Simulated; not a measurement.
TlGaI6

Input

```
crystal:
  lattice:
    - [0.0, 5.8035157827, 5.8035157827]
    - [5.8035157827, 0.0, 5.8035157827]
    - [5.8035157827, 5.8035157827, 0.0]
  atoms:
    - { symbol: Tl, position: [0.5, 0.5, 0.5] }
    - { symbol: Ga, position: [0.0, 0.0, 0.0] }
    - { symbol: I, position: [0.7625444183, 0.2374555817, 0.2374555817] }
    - { symbol: I, position: [0.2374555817, 0.7625444183, 0.7625444183] }
    - { symbol: I, position: [0.2374555817, 0.7625444183, 0.2374555817] }
    - { symbol: I, position: [0.7625444183, 0.2374555817, 0.7625444183] }
    - { symbol: I, position: [0.2374555817, 0.2374555817, 0.7625444183] }
    - { symbol: I, position: [0.7625444183, 0.7625444183, 0.2374555817] }
kpoints:
  mp_grid: { grid: [4, 4, 4] }
hamiltonian:
  xc: r2scan
  dispersion: rvv10
scf:
  occupations: { method: fermi_dirac, width: 0.03 }
relax:
  f_tol: 0.01
  cell: {}
  max_steps: 120
output:
  write_density: true
  write_potential: true
  elf: true
  volumetric_format: npy
```

Command:

```sh
dft run input.yaml --threads 4 --pin off --max-ram 4608MiB --backend cpu --events-out ev --progress --plain --runs-dir out
```

Below, planes, directions and counts refer to the conventional cell (a = 11.65 Å, b = 11.65 Å, c = 11.65 Å, α = 90.00°, β = 90.00°, γ = 90.00°).

The fields are those of the run's last geometry, not of the input's.

Space group Fm-3m; a cell that goes back to a database of computed crystals (as listed there, or changed since), not necessarily the ambient phase; started from the MgZrF6-225 prototype, which need not be the ambient phase.

Method: DFT, r2SCAN+rVV10, plane waves, PAW.

What can the converged valence pseudo-density and electron localisation function tell about the bonding?

Answer. Ga–I (2.77 Å): ρ at the midpoint is about 0.35 e/Å³, with its minimum of 0.31 e/Å³ about 1.2 Å from Ga; the ELF peaks at about 0.70 in the valence shell of I, 1.2 Å from its nucleus, and is about 0.65 at the midpoint.
Tl–I (3.06 Å): ρ is about 0.24 e/Å³ halfway; the ELF is about 0.30 at the midpoint.

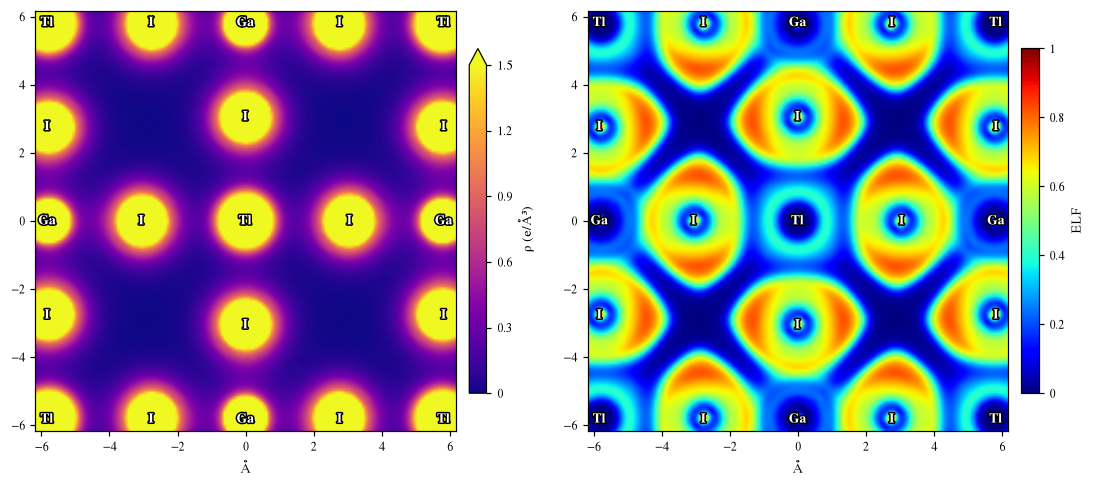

Computed valence pseudo-density and electron localisation function on the (010) plane of the conventional cell, in this order. 

Run time: the r2SCAN+rVV10 relaxation behind this (8 atoms in its input) took 2.7 min (wall time) on 4 threads of Intel Xeon at 2.5 GHz (Skylake/Cascade Lake), with a peak memory of 2.7 GiB. The host was shared, so the time is rough. The program was a development build.
